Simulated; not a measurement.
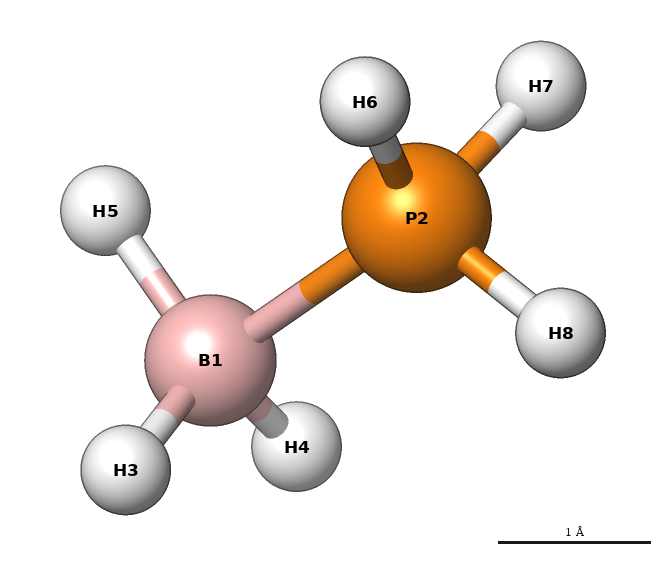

The picture comes from a calculation with the program.

The view is orthographic, and the bar gives the scale. Geometry: atoms displaced at random (about 0.03 Å) from a stationary point of GFN2-xTB.

Write Cartesian coordinates in Å in the frame of the picture: x to the right, y up, z towards the viewer, origin at the mean of the atomic positions.

```xyz
8
BH6P
B   -0.78  -0.54  -0.64
P    0.59   0.40   0.46
H   -1.34  -1.27   0.23
H   -0.21  -1.11  -1.46
H   -1.47   0.45  -1.02
H    0.25   1.17   1.55
H    1.41   1.27  -0.18
H    1.54  -0.36   1.06
```

Time and hardware: the CCSD(T)/def2-TZVPP run behind this (8 atoms in its input) took 29 s of wall time on 4 threads (processor not recorded). The program was a development build.
